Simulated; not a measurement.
# Angle-resolved view of the (110) face of zinc-blende AlAs (30-atom slab), part 3 of 3

Wanted: the bands by layer, the work function or ionisation potential, and valence spectra of the (110) face of zinc-blende AlAs (30-atom slab).

DFT, PBEsol, plane-wave PAW, scalar-relativistic; PAW set soft_1.

So far, gap on the k-mesh (eV): step 2 (relaxing the atoms) 0.887.

## Step 3: Bands by layer (continued)

Maxima picked by a test of local sharpness, so broad peaks and shoulders can be missing; peaks within 0.45 eV of a curve's cut are left out. Valence peaks, by row:

```
photon energy (eV)  binding energy (eV)  height (% of the maximum within 13 eV)  main shell  its share (%)
              21.2                5.004                                    57.7       As 4p           92.2
              21.2                1.354                                     100       As 4p          97.54
               100                10.15                                     100       As 4s          73.41
               100                4.954                                   73.38       Al 3s          49.16
               100                1.404                                   86.19       As 4p          53.49
               250                 10.2                                   91.08       As 4s           81.2
               250                5.004                                    80.4       As 4p          51.41
               250                1.404                                     100       As 4p          76.91
              1487                 10.2                                     100       As 4s             93
              1487                5.004                                   75.53       As 4p          64.45
              1487                1.404                                   93.33       As 4p           91.6
              5950                 10.2                                     100       As 4s           97.1
              5950                5.004                                   38.96       As 4p          56.85
              5950                1.404                                    42.9       As 4p          89.29
```

The planar mean, electrostatic potential oscillates, so the rows of the table below give means over windows of 1.03 Å about each position, cut where the curve ends. Its first 14 maxima inside the range that stand out by 2 % of the span (Å: eV): 7.8: -0.578, 9.1: -1.28, 10.1: 0.530, 11.2: -0.888, 12.2: 0.352, 13.1: -0.946, 14.1: 0.391, 15.1: -0.891, 16.2: 0.421, 17.2: -0.922, 18.2: 0.268, 19.1: -0.944, 20.1: 0.341, 21.2: -0.914. Its first 14 minima: 7.3: -1.44, 8.5: -2.76, 9.6: -1.69, 10.7: -1.58, 11.6: -1.74, 12.6: -1.73, 13.5: -1.66, 14.7: -1.72, 15.6: -1.74, 16.8: -1.73, 17.6: -1.75, 18.7: -1.73, 19.5: -1.71, 20.7: -1.76.

From the valence-band maximum. Table of planar mean, electrostatic potential by z; means over each step:

```csv
z (Å),"planar mean, electrostatic potential (eV)"
0.52,5.35
1.54,5.35
2.57,5.35
3.60,5.34
4.63,5.28
5.66,4.22
6.69,0.513
7.72,-1.05
8.75,-2.05
9.78,-0.720
10.81,-1.12
11.84,-0.760
12.87,-1.26
13.90,-0.726
14.93,-1.28
15.96,-0.718
16.99,-1.33
18.02,-0.744
19.05,-1.36
20.08,-0.735
21.11,-1.37
22.14,-0.731
23.17,-1.37
24.20,-0.730
25.23,-1.36
26.26,-0.692
27.29,-1.32
28.32,-0.689
29.35,-1.32
30.38,-0.710
31.41,-1.20
32.44,-0.627
33.47,-2.00
34.50,-1.11
35.53,0.233
36.56,3.93
37.59,5.27
38.62,5.34
39.65,5.35
40.68,5.35
41.71,5.35
```

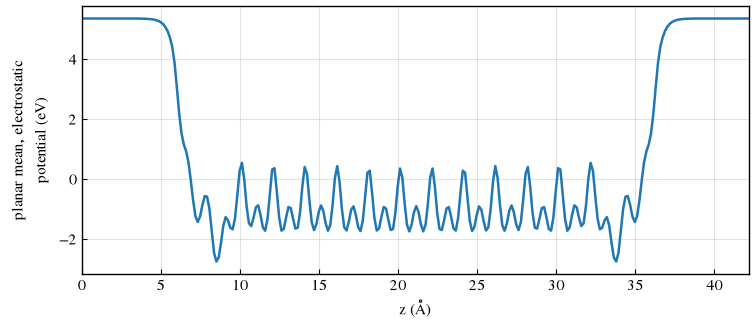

Planar mean, electrostatic potential against z.

Shapes are the site's partial DOS without matrix elements, which overweights lines from ligand s bands. Table of intensity by emission energy less the core level's binding energy, zero at the valence-band maximum; read off at these points; 7 of 10 lines; values in % of the unpolarised maximum:

```
emission energy less the core level's binding energy (eV)  As K-beta valence  As K-beta valence, E along x  As K-beta valence, E along y  As K-beta valence, E along z  As L3-N1  Al K-beta  Al K-beta, E along x
                                                    -13.0               2.50                          2.51                          2.49                          2.49      10.7       3.02                  3.10
                                                    -12.0               3.34                          3.35                          3.33                          3.34      27.7       8.61                  8.77
                                                    -11.0               4.53                          4.54                          4.50                          4.54      72.1       32.1                  32.8
                                                    -10.0               5.58                          5.60                          5.55                          5.59      93.7       49.6                  51.3
                                                     -9.0               6.89                          6.97                          6.89                          6.81      33.2       11.4                  12.5
                                                     -8.0               9.79                          9.97                          9.84                          9.55      12.3       4.43                  4.67
                                                     -7.0               16.2                          16.6                          16.4                          15.6      6.68       3.67                  3.80
                                                     -6.0               31.1                          32.1                          31.5                          29.8      5.57       7.22                  7.52
                                                     -5.0               52.2                          54.0                          52.4                          50.2      8.99       26.5                  26.2
                                                     -4.0               61.1                          62.7                          60.6                          60.1      9.11       22.8                  22.1
                                                     -3.0               79.0                          79.9                          78.2                          78.9      7.73       68.5                  68.6
                                                     -2.0               97.7                          97.3                          96.6                          99.2      5.81       99.8                  98.8
                                                     -1.7               99.9                          98.7                          99.1                           102      5.29       99.1                  99.3
                                                     -1.6               99.9                          98.5                          99.4                           102      5.12       98.7                  98.9
                                                     -1.5               99.7                          97.9                          99.3                           102      4.96       97.6                  97.6
                                                     -1.0               92.6                          89.1                          93.4                          95.2      4.17       76.2                  79.2
                                                      0.0               55.4                          52.0                          56.7                          57.5      2.03       15.0                  17.4
                                                      1.0               25.9                          24.6                          26.4                          26.8      1.02       3.69                  3.94
```

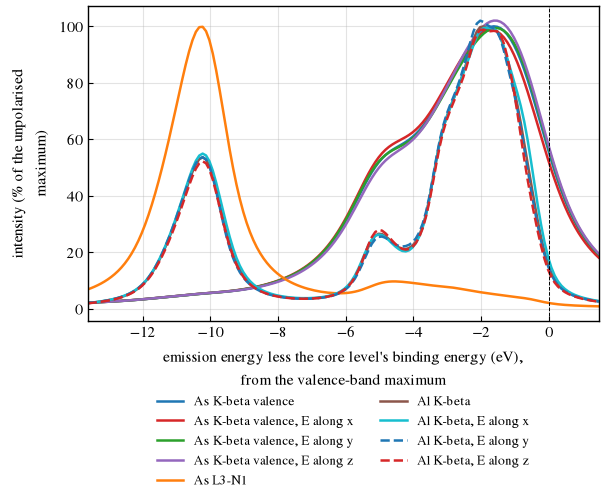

Intensity, plotted against emission energy less the core level's binding energy.

Sums over each group's atoms; left-over states aren't shared out by site. Site centres, by row:

```csv
group,element,shell,occupied states,centre of occupied part (eV),centre up to the window's top (eV)
layer 1,Al,3s,0.9673,-5.259,-1.827
layer 1,Al,3p,1.547,-4.162,-0.3289
layer 1,As,4s,1.602,-8.741,-7.571
layer 1,As,4p,3.742,-1.921,-0.8295
layer 2,Al,3s,0.8742,-5.809,-2.013
layer 2,Al,3p,1.778,-4.421,-1.074
layer 2,As,4s,1.46,-9.772,-7.593
layer 2,As,4p,3.872,-2.656,-1.858
layer 3,Al,3s,0.8831,-5.808,-2.044
layer 3,Al,3p,1.752,-4.437,-0.9766
layer 3,As,4s,1.464,-9.686,-7.459
layer 3,As,4p,3.871,-2.562,-1.72
middle,Al,3s,0.8784,-5.877,-2.136
middle,Al,3p,1.742,-4.477,-0.9004
middle,As,4s,1.45,-9.801,-7.513
middle,As,4p,3.88,-2.632,-1.795
other layers,Al,3s,9.766,-5.787,-2.091
other layers,Al,3p,19,-4.427,-0.8864
other layers,As,4s,16.13,-9.675,-7.51
other layers,As,4p,42.51,-2.558,-1.704
```

Window up to 4.7 eV. Shell moments, by row:

| element | shell | occupied states an atom | centre of occupied part (eV) | rms width of occupied part (eV) | centre up to the window's top (eV) | rms width up to the window's top (eV) |
| --- | --- | --- | --- | --- | --- | --- |
| Al | 3s | 0.8912 | -5.758 | 2.918 | -2.067 | 5.005 |
| Al | 3p | 1.721 | -4.415 | 3.7 | -0.8653 | 4.79 |
| As | 4s | 1.474 | -9.623 | 2.293 | -7.517 | 5.192 |
| As | 4p | 3.858 | -2.529 | 1.719 | -1.66 | 2.657 |

The spectra weight each projected shell by its atomic cross section (Dirac–Hartree–Slater) and angular factor, for unpolarised light with the analyser at 54.7° from the beam. Broadening, on top of any smearing of the DOS itself: a Gaussian of 0.3 eV and a Lorentzian of 0.2 eV plus 0.05 times the binding energy (full widths), Fermi edge at 300 K. Each atom is damped by exp[−depth/(λ cos θ)], θ = 0° from the normal, λ from the universal curve. Curves are cut 10 eV under the photon energy, above any shell that the free atom's threshold puts out of reach, or at the lower edge of the window: 11.2 eV at 21.2 eV, 13.7 eV at 100 eV, 13.7 eV at 250 eV, 13.7 eV at 1486.7 eV and 13.7 eV at 5950 eV. Dipole terms alone, which is rough above 3 keV; no background, satellites or final-state effects.

How the area divides among the shells (%):

| shell | 21.2 eV | 100 eV | 250 eV | 1486.7 eV | 5950 eV |
| --- | --- | --- | --- | --- | --- |
| Al 3s | 2.5 | 16.9 | 12.6 | 8.3 | 6.3 |
| Al 3p | 2.3 | 23.8 | 11.9 | 1.8 | 0.4 |
| As 4s | 0.2 | 30.1 | 28.6 | 36.0 | 56.6 |
| As 4p | 95.0 | 29.2 | 47.0 | 53.9 | 36.7 |

Regions along c: top from 32.2 to 39.4 Å, middle from 17.9 to 24.4 Å.

The largest force component on a free atom is 0.005 eV/Å, so the atoms are at rest for these settings too.

## Step 4: Outcome

```
ionisation potential          : 5.35 eV
electron affinity (Kohn–Sham) : 4.46 eV
```

**Reading.** The valence top of the (110) face of zinc-blende AlAs (30-atom slab) lies 5.35 eV below the vacuum and the lowest empty level 4.46 eV. Only the strongest levels a point were stored, too few to count surface states. At 21.2 eV the valence spectrum has its highest listed peaks within 10.8 eV at 1.4 eV (As 4p) and 5.0 eV (As 4p). At 1486.7 eV the valence spectrum has its highest listed peaks within 13 eV at 1.4 eV (As 4p), 5.0 eV (As 4p) and 10.2 eV (As 4s). The shell named is the one with most of the intensity, cross sections included, not always the one with most states there. In the main run, from 1486.7 eV towards hard X-rays the As 4s share grows by 21 points, as its cross section falls more slowly with photon energy than those of the shells it gains on. The affinity uses the Kohn–Sham gap, which is too small, so the true affinity is lower and the true ionisation potential usually higher.

Wall times of the underlying runs (PBEsol, AlAs, 30 atoms, cutoff 420 eV), all on 4 threads of Arm Neoverse V1, shared host:

| run | k-mesh | wall time |
| --- | --- | --- |
| relaxation of atoms | 6×4×1 | 5.6 min |
| SCF, states at listed k-points and DOS | 8×6×1 | 9.5 min |

[Logs are printed without paths, hosts, clocks, repeated set-up lines and the standing remarks that a program may print on its own settings, such as how far it seeks lower states.]

[Hosts, paths, dates, database ids (printed as entryN), source tags and the programs' standing remarks are cut or masked in the printed files.]

[Maps of the electrostatic potential energy from the program leave out the sawtooth potential of an applied field or a dipole correction, so their vacuum need not be flat; work functions include it.]
